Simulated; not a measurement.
## Run report: CH6BN, molecular dynamics (part 1 of 4)

CH6BN, computed with RKS PBE0/def2-SVP.

It belongs to a series of runs on one base structure; here: dynamics from the start. Figures and captions count atoms from 1; the log counts them from 0 in places.

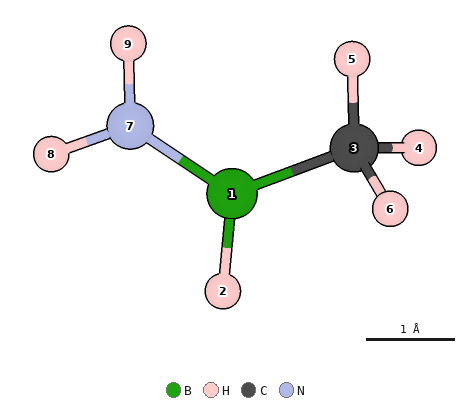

Figure 1. The starting structure (ball-and-stick view, seen at a tilt; atoms are numbered from 1 in the order of the input).

Key numbers:

- outcome: finished
- mean temperature over the second half: 269 K
- trajectory: 150 steps, 150 fs
- ensemble: nve
- temperature in the input: 500.0 K
- time step: 1.0 fs
- potential energy (last step): −3295.6974 eV
- mean-field energy (last step): −3295.6974 eV
- largest force (length of the vector) (last step): 2.682 eV/Å
- hardware: 1 thread of Arm Neoverse V1, 24 GiB of memory available, shared host
- wall time: 4.8 min
- peak memory: 0.12 GiB

Notes:

So short a trajectory is not equilibrated.

The input:
```yaml
crystal:
  periodic: [false, false, false]
  atoms:
    - { symbol: B, position_ang: [-0.039261, -0.179848, -0.090772] }
    - { symbol: H, position_ang: [-0.068095, -0.591702, 1.052198] }
    - { symbol: C, position_ang: [1.333634, 0.069629, -0.818799] }
    - { symbol: H, position_ang: [1.912715, -0.869062, -0.861394] }
    - { symbol: H, position_ang: [1.242257, 0.462161, -1.844483] }
    - { symbol: H, position_ang: [1.952944, 0.772198, -0.235338] }
    - { symbol: "N", position_ang: [-1.266527, 0.051081, -0.709941] }
    - { symbol: H, position_ang: [-2.154618, -0.109453, -0.253711] }
    - { symbol: H, position_ang: [-1.352849, 0.394895, -1.658559] }
basis:
  gaussian: { orbitals: def2-SVP }
hamiltonian:
  xc: pbe0
md:
  timestep: 1.0
  n_steps: 150
  ensemble: nve
  temperature: 500.0
  initial_velocities: maxwell_boltzmann
  seed: 923138
```

Launch command:
```bash
dft run input.yaml --threads 1 --pin off --max-ram 2048MiB --backend cpu --events-out ev --progress --plain --runs-dir out
```

Output:
```
Engine: dft, aarch64-unknown-linux-gnu
Functional definition: PBE0
  parameter a = 0.25
  parameter kappa = 0.804
  parameter beta = 0.06672455060314922
  exchange = (1 - a)*pbe_x(kappa = kappa, mu = beta*pi^2/3) + a*exact_x
  correlation = pbe_c(beta = beta)
818 factors; integrals over basis functions are off by at most 3.7e-4 eV
mean field evaluation 1: about -3288.8800 eV, gradient 5.6e1 eV
mean field evaluation 2: about -3285.6902 eV, gradient 6.7e1 eV
mean field evaluation 4: about -3295.9725 eV, gradient 2.4e0 eV
mean field evaluation 8: about -3295.9856 eV, gradient 7.0e-2 eV
mean field -3295.98561925 eV, -121.1252374082 hartree, gradient 4.6e-5 eV, S^2 0.000000; 0 other end points of the search recorded, 0 dependent functions left out
the calculation of the forces begins
reference -3295.98564322 eV, -121.1252382890 hartree; 12, 12 occupied and 60, 60 virtual orbitals, 818 factors
md step     0: t =     0.00 fs  T =   500.0 K  F+E_penalty+E_count = -3295.98561925 eV  E_kin = 0.452410 eV  conserved = -3295.53320926 eV  (22 SCF iters)
these checks for a lower state are left out or cut short: starts, cluster_reference, orbital_swaps, neighbouring_geometries, increment
818 factors; integrals over basis functions are off by at most 3.6e-4 eV
mean field evaluation 16: about -3295.9173 eV, gradient 1.9e-2 eV
mean field -3295.91594648 eV, -121.1226769810 hartree, gradient 3.7e-5 eV, S^2 0.000000; 0 other end points of the search recorded, 0 dependent functions left out
the calculation of the forces begins
reference -3295.91597038 eV, -121.1226778595 hartree; 12, 12 occupied and 60, 60 virtual orbitals, 818 factors
md step     1: t =     1.00 fs  T =   427.9 K  F+E_penalty+E_count = -3295.91594648 eV  E_kin = 0.387154 eV  conserved = -3295.52879218 eV  (24 SCF iters)
[... from here on the SCF iterations and repeated set-up lines of each step are left out, up to the last step ...]
md step     2: t =     2.00 fs  T =   293.5 K  F+E_penalty+E_count = -3295.78377959 eV  E_kin = 0.265551 eV  conserved = -3295.51822874 eV  (23 SCF iters)
md step     3: t =     3.00 fs  T =   241.8 K  F+E_penalty+E_count = -3295.73759631 eV  E_kin = 0.218744 eV  conserved = -3295.51885206 eV  (23 SCF iters)
md step     4: t =     4.00 fs  T =   271.2 K  F+E_penalty+E_count = -3295.77254549 eV  E_kin = 0.245420 eV  conserved = -3295.52712525 eV  (24 SCF iters)
md step     5: t =     5.00 fs  T =   269.9 K  F+E_penalty+E_count = -3295.77226830 eV  E_kin = 0.244176 eV  conserved = -3295.52809259 eV  (24 SCF iters)
md step     6: t =     6.00 fs  T =   209.4 K  F+E_penalty+E_count = -3295.71257711 eV  E_kin = 0.189438 eV  conserved = -3295.52313928 eV  (22 SCF iters)
md step     7: t =     7.00 fs  T =   157.1 K  F+E_penalty+E_count = -3295.66137144 eV  E_kin = 0.142157 eV  conserved = -3295.51921486 eV  (23 SCF iters)
md step     8: t =     8.00 fs  T =   175.5 K  F+E_penalty+E_count = -3295.67816775 eV  E_kin = 0.158814 eV  conserved = -3295.51935391 eV  (23 SCF iters)
md step     9: t =     9.00 fs  T =   264.1 K  F+E_penalty+E_count = -3295.76191081 eV  E_kin = 0.238990 eV  conserved = -3295.52292105 eV  (22 SCF iters)
md step    10: t =    10.00 fs  T =   366.2 K  F+E_penalty+E_count = -3295.85870825 eV  E_kin = 0.331358 eV  conserved = -3295.52735062 eV  (24 SCF iters)
md step    11: t =    11.00 fs  T =   410.3 K  F+E_penalty+E_count = -3295.90128284 eV  E_kin = 0.371248 eV  conserved = -3295.53003480 eV  (23 SCF iters)
md step    12: t =    12.00 fs  T =   362.4 K  F+E_penalty+E_count = -3295.85471776 eV  E_kin = 0.327945 eV  conserved = -3295.52677248 eV  (23 SCF iters)
md step    13: t =    13.00 fs  T =   278.0 K  F+E_penalty+E_count = -3295.77147696 eV  E_kin = 0.251538 eV  conserved = -3295.51993857 eV  (23 SCF iters)
md step    14: t =    14.00 fs  T =   247.3 K  F+E_penalty+E_count = -3295.74477795 eV  E_kin = 0.223770 eV  conserved = -3295.52100746 eV  (23 SCF iters)
md step    15: t =    15.00 fs  T =   262.1 K  F+E_penalty+E_count = -3295.76320981 eV  E_kin = 0.237172 eV  conserved = -3295.52603814 eV  (24 SCF iters)
md step    16: t =    16.00 fs  T =   252.9 K  F+E_penalty+E_count = -3295.75517047 eV  E_kin = 0.228809 eV  conserved = -3295.52636183 eV  (24 SCF iters)
md step    17: t =    17.00 fs  T =   205.5 K  F+E_penalty+E_count = -3295.70917766 eV  E_kin = 0.185910 eV  conserved = -3295.52326785 eV  (24 SCF iters)
md step    18: t =    18.00 fs  T =   165.6 K  F+E_penalty+E_count = -3295.66964870 eV  E_kin = 0.149880 eV  conserved = -3295.51976916 eV  (24 SCF iters)
md step    19: t =    19.00 fs  T =   190.4 K  F+E_penalty+E_count = -3295.69074213 eV  E_kin = 0.172255 eV  conserved = -3295.51848672 eV  (23 SCF iters)
md step    20: t =    20.00 fs  T =   294.1 K  F+E_penalty+E_count = -3295.78908939 eV  E_kin = 0.266138 eV  conserved = -3295.52295094 eV  (23 SCF iters)
md step    21: t =    21.00 fs  T =   404.4 K  F+E_penalty+E_count = -3295.89646477 eV  E_kin = 0.365952 eV  conserved = -3295.53051285 eV  (23 SCF iters)
md step    22: t =    22.00 fs  T =   413.7 K  F+E_penalty+E_count = -3295.90596658 eV  E_kin = 0.374301 eV  conserved = -3295.53166596 eV  (24 SCF iters)
md step    23: t =    23.00 fs  T =   317.5 K  F+E_penalty+E_count = -3295.81002676 eV  E_kin = 0.287239 eV  conserved = -3295.52278746 eV  (24 SCF iters)
md step    24: t =    24.00 fs  T =   245.9 K  F+E_penalty+E_count = -3295.73960707 eV  E_kin = 0.222534 eV  conserved = -3295.51707315 eV  (23 SCF iters)
md step    25: t =    25.00 fs  T =   275.9 K  F+E_penalty+E_count = -3295.77400360 eV  E_kin = 0.249641 eV  conserved = -3295.52436266 eV  (23 SCF iters)
md step    26: t =    26.00 fs  T =   312.3 K  F+E_penalty+E_count = -3295.81331217 eV  E_kin = 0.282592 eV  conserved = -3295.53072061 eV  (24 SCF iters)
md step    27: t =    27.00 fs  T =   256.7 K  F+E_penalty+E_count = -3295.75975824 eV  E_kin = 0.232245 eV  conserved = -3295.52751351 eV  (24 SCF iters)
md step    28: t =    28.00 fs  T =   146.5 K  F+E_penalty+E_count = -3295.65275458 eV  E_kin = 0.132525 eV  conserved = -3295.52022983 eV  (24 SCF iters)
md step    29: t =    29.00 fs  T =    88.9 K  F+E_penalty+E_count = -3295.59762119 eV  E_kin = 0.080416 eV  conserved = -3295.51720549 eV  (23 SCF iters)
md step    30: t =    30.00 fs  T =   133.1 K  F+E_penalty+E_count = -3295.64082897 eV  E_kin = 0.120458 eV  conserved = -3295.52037065 eV  (24 SCF iters)
md step    31: t =    31.00 fs  T =   232.5 K  F+E_penalty+E_count = -3295.73611850 eV  E_kin = 0.210347 eV  conserved = -3295.52577114 eV  (23 SCF iters)
md step    32: t =    32.00 fs  T =   300.5 K  F+E_penalty+E_count = -3295.80120395 eV  E_kin = 0.271932 eV  conserved = -3295.52927191 eV  (24 SCF iters)
md step    33: t =    33.00 fs  T =   289.9 K  F+E_penalty+E_count = -3295.78861763 eV  E_kin = 0.262292 eV  conserved = -3295.52632573 eV  (24 SCF iters)
md step    34: t =    34.00 fs  T =   251.6 K  F+E_penalty+E_count = -3295.74737421 eV  E_kin = 0.227688 eV  conserved = -3295.51968579 eV  (23 SCF iters)
md step    35: t =    35.00 fs  T =   272.4 K  F+E_penalty+E_count = -3295.76814631 eV  E_kin = 0.246434 eV  conserved = -3295.52171202 eV  (22 SCF iters)
md step    36: t =    36.00 fs  T =   327.2 K  F+E_penalty+E_count = -3295.82426592 eV  E_kin = 0.296091 eV  conserved = -3295.52817459 eV  (23 SCF iters)
md step    37: t =    37.00 fs  T =   328.0 K  F+E_penalty+E_count = -3295.82493223 eV  E_kin = 0.296808 eV  conserved = -3295.52812424 eV  (23 SCF iters)
md step    38: t =    38.00 fs  T =   262.6 K  F+E_penalty+E_count = -3295.76221303 eV  E_kin = 0.237604 eV  conserved = -3295.52460857 eV  (23 SCF iters)
md step    39: t =    39.00 fs  T =   182.0 K  F+E_penalty+E_count = -3295.68598966 eV  E_kin = 0.164694 eV  conserved = -3295.52129531 eV  (24 SCF iters)
md step    40: t =    40.00 fs  T =   142.8 K  F+E_penalty+E_count = -3295.64839536 eV  E_kin = 0.129177 eV  conserved = -3295.51921834 eV  (23 SCF iters)
md step    41: t =    41.00 fs  T =   175.6 K  F+E_penalty+E_count = -3295.67973173 eV  E_kin = 0.158930 eV  conserved = -3295.52080145 eV  (23 SCF iters)
md step    42: t =    42.00 fs  T =   252.9 K  F+E_penalty+E_count = -3295.75470468 eV  E_kin = 0.228785 eV  conserved = -3295.52591974 eV  (23 SCF iters)
md step    43: t =    43.00 fs  T =   297.2 K  F+E_penalty+E_count = -3295.79839759 eV  E_kin = 0.268871 eV  conserved = -3295.52952673 eV  (24 SCF iters)
md step    44: t =    44.00 fs  T =   265.0 K  F+E_penalty+E_count = -3295.76513890 eV  E_kin = 0.239793 eV  conserved = -3295.52534582 eV  (23 SCF iters)
md step    45: t =    45.00 fs  T =   222.6 K  F+E_penalty+E_count = -3295.72009486 eV  E_kin = 0.201422 eV  conserved = -3295.51867251 eV  (22 SCF iters)
md step    46: t =    46.00 fs  T =   257.7 K  F+E_penalty+E_count = -3295.75503698 eV  E_kin = 0.233203 eV  conserved = -3295.52183377 eV  (23 SCF iters)
md step    47: t =    47.00 fs  T =   328.6 K  F+E_penalty+E_count = -3295.82657812 eV  E_kin = 0.297310 eV  conserved = -3295.52926842 eV  (23 SCF iters)
md step    48: t =    48.00 fs  T =   327.2 K  F+E_penalty+E_count = -3295.82582036 eV  E_kin = 0.296078 eV  conserved = -3295.52974235 eV  (23 SCF iters)
md step    49: t =    49.00 fs  T =   236.9 K  F+E_penalty+E_count = -3295.73830185 eV  E_kin = 0.214348 eV  conserved = -3295.52395372 eV  (24 SCF iters)
md step    50: t =    50.00 fs  T =   139.8 K  F+E_penalty+E_count = -3295.64536742 eV  E_kin = 0.126475 eV  conserved = -3295.51889250 eV  (24 SCF iters)
md step    51: t =    51.00 fs  T =   115.3 K  F+E_penalty+E_count = -3295.62312303 eV  E_kin = 0.104322 eV  conserved = -3295.51880117 eV  (24 SCF iters)
md step    52: t =    52.00 fs  T =   166.1 K  F+E_penalty+E_count = -3295.67359709 eV  E_kin = 0.150304 eV  conserved = -3295.52329350 eV  (23 SCF iters)
md step    53: t =    53.00 fs  T =   222.4 K  F+E_penalty+E_count = -3295.72942448 eV  E_kin = 0.201202 eV  conserved = -3295.52822266 eV  (24 SCF iters)
md step    54: t =    54.00 fs  T =   215.8 K  F+E_penalty+E_count = -3295.72221535 eV  E_kin = 0.195289 eV  conserved = -3295.52692619 eV  (23 SCF iters)
md step    55: t =    55.00 fs  T =   175.2 K  F+E_penalty+E_count = -3295.67809218 eV  E_kin = 0.158492 eV  conserved = -3295.51960044 eV  (24 SCF iters)
md step    56: t =    56.00 fs  T =   200.4 K  F+E_penalty+E_count = -3295.70033758 eV  E_kin = 0.181343 eV  conserved = -3295.51899415 eV  (23 SCF iters)
md step    57: t =    57.00 fs  T =   299.1 K  F+E_penalty+E_count = -3295.79719335 eV  E_kin = 0.270615 eV  conserved = -3295.52657810 eV  (22 SCF iters)
md step    58: t =    58.00 fs  T =   366.4 K  F+E_penalty+E_count = -3295.86175890 eV  E_kin = 0.331527 eV  conserved = -3295.53023166 eV  (23 SCF iters)
md step    59: t =    59.00 fs  T =   340.3 K  F+E_penalty+E_count = -3295.83501349 eV  E_kin = 0.307948 eV  conserved = -3295.52706558 eV  (24 SCF iters)
md step    60: t =    60.00 fs  T =   261.2 K  F+E_penalty+E_count = -3295.75861447 eV  E_kin = 0.236378 eV  conserved = -3295.52223694 eV  (23 SCF iters)
md step    61: t =    61.00 fs  T =   203.4 K  F+E_penalty+E_count = -3295.70423586 eV  E_kin = 0.184082 eV  conserved = -3295.52015350 eV  (23 SCF iters)
md step    62: t =    62.00 fs  T =   202.7 K  F+E_penalty+E_count = -3295.70493119 eV  E_kin = 0.183417 eV  conserved = -3295.52151445 eV  (23 SCF iters)
md step    63: t =    63.00 fs  T =   238.9 K  F+E_penalty+E_count = -3295.74099707 eV  E_kin = 0.216181 eV  conserved = -3295.52481628 eV  (23 SCF iters)
md step    64: t =    64.00 fs  T =   258.9 K  F+E_penalty+E_count = -3295.76233655 eV  E_kin = 0.234285 eV  conserved = -3295.52805164 eV  (23 SCF iters)
md step    65: t =    65.00 fs  T =   221.3 K  F+E_penalty+E_count = -3295.72661350 eV  E_kin = 0.200254 eV  conserved = -3295.52635902 eV  (23 SCF iters)
md step    66: t =    66.00 fs  T =   163.4 K  F+E_penalty+E_count = -3295.66734114 eV  E_kin = 0.147814 eV  conserved = -3295.51952724 eV  (23 SCF iters)
md step    67: t =    67.00 fs  T =   178.2 K  F+E_penalty+E_count = -3295.68060886 eV  E_kin = 0.161241 eV  conserved = -3295.51936761 eV  (22 SCF iters)
md step    68: t =    68.00 fs  T =   266.9 K  F+E_penalty+E_count = -3295.76804210 eV  E_kin = 0.241485 eV  conserved = -3295.52655725 eV  (23 SCF iters)
md step    69: t =    69.00 fs  T =   327.3 K  F+E_penalty+E_count = -3295.82594681 eV  E_kin = 0.296172 eV  conserved = -3295.52977438 eV  (23 SCF iters)
md step    70: t =    70.00 fs  T =   301.7 K  F+E_penalty+E_count = -3295.79947529 eV  E_kin = 0.272972 eV  conserved = -3295.52650368 eV  (22 SCF iters)
md step    71: t =    71.00 fs  T =   229.9 K  F+E_penalty+E_count = -3295.72999011 eV  E_kin = 0.208020 eV  conserved = -3295.52196964 eV  (23 SCF iters)
md step    72: t =    72.00 fs  T =   182.2 K  F+E_penalty+E_count = -3295.68489295 eV  E_kin = 0.164842 eV  conserved = -3295.52005117 eV  (24 SCF iters)
md step    73: t =    73.00 fs  T =   189.6 K  F+E_penalty+E_count = -3295.69378352 eV  E_kin = 0.171590 eV  conserved = -3295.52219355 eV  (23 SCF iters)
md step    74: t =    74.00 fs  T =   218.9 K  F+E_penalty+E_count = -3295.72461687 eV  E_kin = 0.198038 eV  conserved = -3295.52657907 eV  (23 SCF iters)
md step    75: t =    75.00 fs  T =   209.2 K  F+E_penalty+E_count = -3295.71647025 eV  E_kin = 0.189317 eV  conserved = -3295.52715308 eV  (24 SCF iters)
md step    76: t =    76.00 fs  T =   161.1 K  F+E_penalty+E_count = -3295.66749356 eV  E_kin = 0.145725 eV  conserved = -3295.52176857 eV  (24 SCF iters)
md step    77: t =    77.00 fs  T =   152.6 K  F+E_penalty+E_count = -3295.65693922 eV  E_kin = 0.138068 eV  conserved = -3295.51887083 eV  (23 SCF iters)
md step    78: t =    78.00 fs  T =   224.5 K  F+E_penalty+E_count = -3295.72637289 eV  E_kin = 0.203136 eV  conserved = -3295.52323689 eV  (23 SCF iters)
md step    79: t =    79.00 fs  T =   315.7 K  F+E_penalty+E_count = -3295.81363174 eV  E_kin = 0.285651 eV  conserved = -3295.52798094 eV  (24 SCF iters)
md step    80: t =    80.00 fs  T =   352.3 K  F+E_penalty+E_count = -3295.84630188 eV  E_kin = 0.318729 eV  conserved = -3295.52757290 eV  (23 SCF iters)
md step    81: t =    81.00 fs  T =   332.9 K  F+E_penalty+E_count = -3295.82533711 eV  E_kin = 0.301202 eV  conserved = -3295.52413512 eV  (24 SCF iters)
md step    82: t =    82.00 fs  T =   304.1 K  F+E_penalty+E_count = -3295.79783167 eV  E_kin = 0.275130 eV  conserved = -3295.52270182 eV  (24 SCF iters)
md step    83: t =    83.00 fs  T =   291.0 K  F+E_penalty+E_count = -3295.78668774 eV  E_kin = 0.263347 eV  conserved = -3295.52334090 eV  (23 SCF iters)
md step    84: t =    84.00 fs  T =   287.0 K  F+E_penalty+E_count = -3295.78396364 eV  E_kin = 0.259721 eV  conserved = -3295.52424303 eV  (23 SCF iters)
md step    85: t =    85.00 fs  T =   275.3 K  F+E_penalty+E_count = -3295.77460348 eV  E_kin = 0.249061 eV  conserved = -3295.52554211 eV  (22 SCF iters)
md step    86: t =    86.00 fs  T =   239.9 K  F+E_penalty+E_count = -3295.74212870 eV  E_kin = 0.217042 eV  conserved = -3295.52508693 eV  (24 SCF iters)
md step    87: t =    87.00 fs  T =   194.2 K  F+E_penalty+E_count = -3295.69778359 eV  E_kin = 0.175715 eV  conserved = -3295.52206810 eV  (22 SCF iters)
md step    88: t =    88.00 fs  T =   181.8 K  F+E_penalty+E_count = -3295.68556886 eV  E_kin = 0.164460 eV  conserved = -3295.52110906 eV  (23 SCF iters)
md step    89: t =    89.00 fs  T =   218.6 K  F+E_penalty+E_count = -3295.72114420 eV  E_kin = 0.197801 eV  conserved = -3295.52334281 eV  (23 SCF iters)
md step    90: t =    90.00 fs  T =   271.8 K  F+E_penalty+E_count = -3295.77196661 eV  E_kin = 0.245956 eV  conserved = -3295.52601054 eV  (23 SCF iters)
md step    91: t =    91.00 fs  T =   299.2 K  F+E_penalty+E_count = -3295.79700831 eV  E_kin = 0.270759 eV  conserved = -3295.52624897 eV  (22 SCF iters)
md step    92: t =    92.00 fs  T =   291.8 K  F+E_penalty+E_count = -3295.78859934 eV  E_kin = 0.264061 eV  conserved = -3295.52453870 eV  (24 SCF iters)
```
